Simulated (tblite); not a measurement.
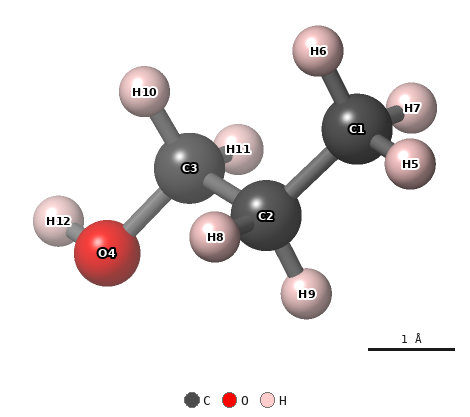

The starting structure (ball-and-stick view, seen at a tilt; atoms are numbered from 1 in the order of the input). Bond lengths as drawn: C–C 1.52 to 1.53 Å, C–H 1.08 to 1.10 Å, C–O 1.43 Å and H–O 0.98 Å.

## Geometry relaxation of C₃H₈O

The run: geometry relaxation of C₃H₈O. Method and program: GFN2-xTB geometry optimisation, gas phase (tblite 0.8.0).

## The input
```
{"job": {"xc": "GFN2-xTB", "basis": "xTB", "kind": "relax"}, "charge": 0, "multiplicity": 1}
C      1.570100     0.063700    -0.088600
C      0.166000    -0.340800    -0.545500
C     -0.896700     0.189800     0.397200
O     -2.177300    -0.220300    -0.090900
H      2.314000    -0.335500    -0.765600
H      1.773900    -0.314000     0.913100
H      1.662400     1.159700    -0.075600
H      0.109600    -1.434100    -0.578100
H     -0.007200     0.007900    -1.555400
H     -0.775200    -0.189600     1.415300
H     -0.891600     1.285900     0.417400
H     -2.846700     0.126600     0.530600
```

The first line tells a small driver script what to run in tblite; the rest is the geometry in Å.

Launch command:
```bash
OMP_NUM_THREADS=1 python <driver script> task.json out
```

## What the program printed
```
step      E/eV     max force
  0    -396.06466    0.923
  1    -396.08687    0.249
  2    -396.09011    0.181
  3    -396.09361    0.189
  4    -396.09594    0.192
  5    -396.09715    0.104
  6    -396.09780    0.093
  7    -396.09830    0.067
  8    -396.09866    0.049
  9    -396.09887    0.038
 10    -396.09887    0.038
 11    -396.09895    0.028
 12    -396.09909    0.029
 13    -396.09912    0.025
 14    -396.09920    0.015
 15    -396.09923    0.015
 16    -396.09925    0.010
 17    -396.09926    0.008
 18    -396.09926    0.007
 19    -396.09927    0.008
 20    -396.09928    0.006
 21    -396.09928    0.005
 22    -396.09928    0.003
```

## Trajectory as extended XYZ (Å, eV, eV/Å), 12 frames, from step=0 to step=22
```
12
Properties=species:S:1:pos:R:3:forces:R:3 step=0 energy=-396.06466
C     1.5701    0.0637   -0.0886   -0.2250   0.3900   0.0560
C     0.1660   -0.3408   -0.5455    0.5740  -0.3810   0.3110
C    -0.8967    0.1898    0.3972   -0.8270   0.0090  -0.4090
O    -2.1773   -0.2203   -0.0909   -0.1590   0.2490   0.5560
H     2.3140   -0.3355   -0.7656    0.0930  -0.0390  -0.0830
H     1.7739   -0.3140    0.9131   -0.0270   0.0490  -0.0680
H     1.6624    1.1597   -0.0756    0.0020  -0.3650   0.0260
H     0.1096   -1.4341   -0.5781   -0.1080   0.0900   0.0800
H    -0.0072    0.0079   -1.5554   -0.1670   0.2250  -0.1470
H    -0.7752   -0.1896    1.4153    0.2500  -0.0530   0.0810
H    -0.8916    1.2859    0.4174    0.2590   0.1020   0.0700
H    -2.8467    0.1266    0.5306    0.3340  -0.2750  -0.4730
12
Properties=species:S:1:pos:R:3:forces:R:3 step=2 energy=-396.09011
C     1.5674    0.0694   -0.0874    0.0140  -0.0500  -0.0090
C     0.1752   -0.3464   -0.5410   -0.0760   0.0190   0.0000
C    -0.9134    0.1895    0.3900    0.0060   0.0120  -0.0080
O    -2.1786   -0.2181   -0.0835   -0.0660  -0.0900  -0.0560
H     2.3150   -0.3354   -0.7664   -0.0110   0.0320   0.0170
H     1.7732   -0.3121    0.9111   -0.0040   0.0450  -0.0060
H     1.6624    1.1529   -0.0748    0.0000  -0.0110   0.0210
H     0.1069   -1.4338   -0.5755   -0.0510  -0.0410   0.0750
H    -0.0109    0.0128   -1.5560   -0.0550   0.0720   0.0900
H    -0.7684   -0.1900    1.4152    0.1440   0.0300  -0.0900
H    -0.8841    1.2885    0.4191    0.1780   0.0230   0.0240
H    -2.8435    0.1221    0.5231   -0.0790  -0.0410  -0.0590
12
Properties=species:S:1:pos:R:3:forces:R:3 step=4 energy=-396.09594
C     1.5669    0.0677   -0.0875   -0.0680  -0.0120  -0.0150
C     0.1727   -0.3472   -0.5398   -0.0680  -0.0160   0.0060
C    -0.9188    0.1902    0.3870    0.1890   0.0280   0.0230
O    -2.1815   -0.2243   -0.0859   -0.0130   0.0250   0.0300
H     2.3147   -0.3331   -0.7656    0.0120  -0.0090  -0.0180
H     1.7727   -0.3082    0.9104    0.0100  -0.0150   0.0600
H     1.6623    1.1499   -0.0729   -0.0100   0.0460   0.0030
H     0.1018   -1.4364   -0.5688   -0.0390   0.0300   0.0250
H    -0.0165    0.0199   -1.5494   -0.0300   0.0200   0.0070
H    -0.7551   -0.1879    1.4084    0.0340   0.0020  -0.0220
H    -0.8681    1.2909    0.4213    0.0290  -0.0480  -0.0210
H    -2.8500    0.1179    0.5169   -0.0460  -0.0530  -0.0780
12
Properties=species:S:1:pos:R:3:forces:R:3 step=6 energy=-396.09780
C     1.5642    0.0667   -0.0878    0.0050   0.0120   0.0140
C     0.1697   -0.3481   -0.5396    0.0290   0.0030  -0.0150
C    -0.9148    0.1913    0.3868    0.0180  -0.0020   0.0290
O    -2.1807   -0.2255   -0.0857    0.0780   0.0440   0.0250
H     2.3147   -0.3325   -0.7659   -0.0210  -0.0050   0.0050
H     1.7727   -0.3072    0.9124   -0.0100  -0.0100   0.0040
H     1.6615    1.1503   -0.0721   -0.0270   0.0040  -0.0060
H     0.0974   -1.4364   -0.5648   -0.0350   0.0080  -0.0060
H    -0.0206    0.0238   -1.5465   -0.0220  -0.0090  -0.0270
H    -0.7476   -0.1871    1.4050    0.0120  -0.0160   0.0450
H    -0.8598    1.2900    0.4210   -0.0080  -0.0040  -0.0250
H    -2.8556    0.1139    0.5110   -0.0180  -0.0260  -0.0410
12
Properties=species:S:1:pos:R:3:forces:R:3 step=8 energy=-396.09866
C     1.5633    0.0669   -0.0872    0.0230   0.0040   0.0050
C     0.1698   -0.3482   -0.5404    0.0220   0.0120   0.0020
C    -0.9107    0.1919    0.3890   -0.0400   0.0010   0.0230
O    -2.1758   -0.2234   -0.0844    0.0300  -0.0090  -0.0260
H     2.3133   -0.3325   -0.7657   -0.0110   0.0010   0.0100
H     1.7720   -0.3074    0.9136   -0.0180   0.0010  -0.0220
H     1.6593    1.1510   -0.0721   -0.0220  -0.0130  -0.0030
H     0.0932   -1.4358   -0.5637   -0.0160  -0.0050  -0.0190
H    -0.0238    0.0247   -1.5469   -0.0070  -0.0180  -0.0080
H    -0.7436   -0.1877    1.4067    0.0150  -0.0040   0.0460
H    -0.8568    1.2895    0.4193    0.0060   0.0340   0.0040
H    -2.8591    0.1104    0.5057    0.0190  -0.0040  -0.0120
12
Properties=species:S:1:pos:R:3:forces:R:3 step=10 energy=-396.09887
C     1.5635    0.0670   -0.0869    0.0060  -0.0020  -0.0060
C     0.1702   -0.3479   -0.5405   -0.0030   0.0070   0.0100
C    -0.9100    0.1922    0.3903   -0.0190   0.0070   0.0140
O    -2.1738   -0.2228   -0.0846    0.0040  -0.0230  -0.0300
H     2.3127   -0.3326   -0.7654    0.0040  -0.0010   0.0030
H     1.7714   -0.3076    0.9136   -0.0140   0.0010  -0.0140
H     1.6582    1.1510   -0.0722   -0.0150  -0.0060  -0.0010
H     0.0917   -1.4356   -0.5639   -0.0070   0.0000  -0.0180
H    -0.0248    0.0244   -1.5474   -0.0010  -0.0160   0.0060
H    -0.7422   -0.1880    1.4083    0.0100   0.0080   0.0270
H    -0.8560    1.2900    0.4188    0.0080   0.0270   0.0170
H    -2.8596    0.1093    0.5039    0.0270  -0.0010  -0.0080
12
Properties=species:S:1:pos:R:3:forces:R:3 step=12 energy=-396.09909
C     1.5636    0.0669   -0.0874   -0.0090  -0.0030  -0.0030
C     0.1700   -0.3476   -0.5398   -0.0040  -0.0030  -0.0010
C    -0.9108    0.1927    0.3911    0.0180   0.0030   0.0020
O    -2.1734   -0.2241   -0.0863    0.0280   0.0030   0.0050
H     2.3131   -0.3327   -0.7653    0.0030  -0.0010  -0.0020
H     1.7704   -0.3076    0.9128   -0.0050  -0.0040   0.0030
H     1.6571    1.1506   -0.0723   -0.0080   0.0030  -0.0020
H     0.0911   -1.4355   -0.5651   -0.0080   0.0040  -0.0030
H    -0.0249    0.0234   -1.5470   -0.0060  -0.0030   0.0040
H    -0.7417   -0.1874    1.4100   -0.0070   0.0130   0.0000
H    -0.8556    1.2916    0.4201   -0.0060  -0.0080   0.0110
H    -2.8576    0.1091    0.5030    0.0030  -0.0050  -0.0120
12
Properties=species:S:1:pos:R:3:forces:R:3 step=14 energy=-396.09920
C     1.5631    0.0666   -0.0880    0.0040   0.0010   0.0030
C     0.1696   -0.3476   -0.5393    0.0090  -0.0030  -0.0060
C    -0.9100    0.1933    0.3920    0.0150   0.0000   0.0000
O    -2.1710   -0.2248   -0.0871    0.0090   0.0050   0.0090
H     2.3135   -0.3328   -0.7654   -0.0040   0.0020   0.0000
H     1.7693   -0.3080    0.9124    0.0000  -0.0020   0.0030
H     1.6557    1.1506   -0.0725   -0.0030  -0.0020  -0.0030
H     0.0900   -1.4351   -0.5661   -0.0080  -0.0040   0.0090
H    -0.0256    0.0224   -1.5465   -0.0100   0.0100  -0.0050
H    -0.7418   -0.1858    1.4113   -0.0020   0.0050   0.0000
H    -0.8558    1.2921    0.4219   -0.0020  -0.0050   0.0020
H    -2.8558    0.1084    0.5013   -0.0070  -0.0060  -0.0110
12
Properties=species:S:1:pos:R:3:forces:R:3 step=16 energy=-396.09925
C     1.5631    0.0665   -0.0880    0.0040  -0.0010   0.0010
C     0.1699   -0.3477   -0.5395    0.0030   0.0000  -0.0030
C    -0.9088    0.1935    0.3924   -0.0010   0.0000   0.0020
O    -2.1693   -0.2249   -0.0870   -0.0030  -0.0040  -0.0030
H     2.3135   -0.3327   -0.7654    0.0000   0.0020  -0.0010
H     1.7688   -0.3083    0.9124    0.0010   0.0000   0.0010
H     1.6549    1.1505   -0.0728    0.0000  -0.0020  -0.0010
H     0.0891   -1.4352   -0.5661   -0.0040  -0.0030   0.0080
H    -0.0264    0.0226   -1.5465   -0.0060   0.0080  -0.0020
H    -0.7419   -0.1848    1.4119    0.0060  -0.0020   0.0050
H    -0.8560    1.2921    0.4228    0.0050   0.0040  -0.0020
H    -2.8555    0.1078    0.4999   -0.0060  -0.0020  -0.0050
12
Properties=species:S:1:pos:R:3:forces:R:3 step=18 energy=-396.09926
C     1.5633    0.0664   -0.0880   -0.0020  -0.0020  -0.0020
C     0.1701   -0.3478   -0.5397   -0.0060   0.0020   0.0040
C    -0.9085    0.1936    0.3926   -0.0050   0.0010   0.0020
O    -2.1689   -0.2251   -0.0871   -0.0010  -0.0040  -0.0030
H     2.3135   -0.3326   -0.7655    0.0040   0.0000  -0.0020
H     1.7687   -0.3084    0.9125    0.0020   0.0000  -0.0010
H     1.6547    1.1503   -0.0730    0.0020   0.0000   0.0000
H     0.0885   -1.4354   -0.5656   -0.0010   0.0030   0.0020
H    -0.0271    0.0232   -1.5466   -0.0010   0.0010   0.0050
H    -0.7416   -0.1847    1.4123    0.0060  -0.0020   0.0000
H    -0.8558    1.2923    0.4229    0.0050   0.0010  -0.0020
H    -2.8558    0.1075    0.4991   -0.0030  -0.0010  -0.0040
12
Properties=species:S:1:pos:R:3:forces:R:3 step=20 energy=-396.09928
C     1.5634    0.0662   -0.0881   -0.0030   0.0000  -0.0020
C     0.1699   -0.3477   -0.5396   -0.0030   0.0010   0.0050
C    -0.9085    0.1937    0.3929   -0.0010   0.0010   0.0010
O    -2.1687   -0.2255   -0.0873    0.0020   0.0000   0.0020
H     2.3138   -0.3326   -0.7656    0.0010  -0.0010   0.0000
H     1.7688   -0.3085    0.9125    0.0020   0.0000  -0.0030
H     1.6546    1.1502   -0.0731    0.0020   0.0000   0.0010
H     0.0880   -1.4353   -0.5650    0.0000   0.0040  -0.0010
H    -0.0277    0.0237   -1.5463    0.0010  -0.0020   0.0060
H    -0.7410   -0.1846    1.4126    0.0000   0.0010  -0.0040
H    -0.8553    1.2925    0.4229    0.0000  -0.0030  -0.0010
H    -2.8562    0.1072    0.4982   -0.0020   0.0000  -0.0030
12
Properties=species:S:1:pos:R:3:forces:R:3 step=22 energy=-396.09928
C     1.5633    0.0661   -0.0882    0.0010   0.0010   0.0000
C     0.1697   -0.3476   -0.5394    0.0020   0.0000   0.0010
C    -0.9086    0.1938    0.3930    0.0010   0.0000   0.0000
O    -2.1685   -0.2257   -0.0873    0.0000   0.0000   0.0010
H     2.3139   -0.3326   -0.7657   -0.0030  -0.0010   0.0000
H     1.7690   -0.3085    0.9123    0.0020   0.0000  -0.0020
H     1.6547    1.1501   -0.0731    0.0020   0.0000   0.0000
H     0.0878   -1.4351   -0.5649    0.0000   0.0000  -0.0010
H    -0.0279    0.0238   -1.5459    0.0000  -0.0010   0.0010
H    -0.7407   -0.1846    1.4126   -0.0020   0.0000   0.0000
H    -0.8551    1.2925    0.4229   -0.0030   0.0000   0.0000
H    -2.8564    0.1070    0.4976   -0.0010   0.0000  -0.0020
```

## Summary

| quantity | value |
| --- | --- |
| outcome | converged |
| total energy | −396.0993 eV |
| hardware | 1 CPU thread, shared host |
| peak memory | 0.18 GiB |

The GFN2-xTB geometry optimisation behind this (12 atoms in its input) needed 0.06 s on one thread of AMD EPYC 9B45. The machine was shared, so the time is rough.
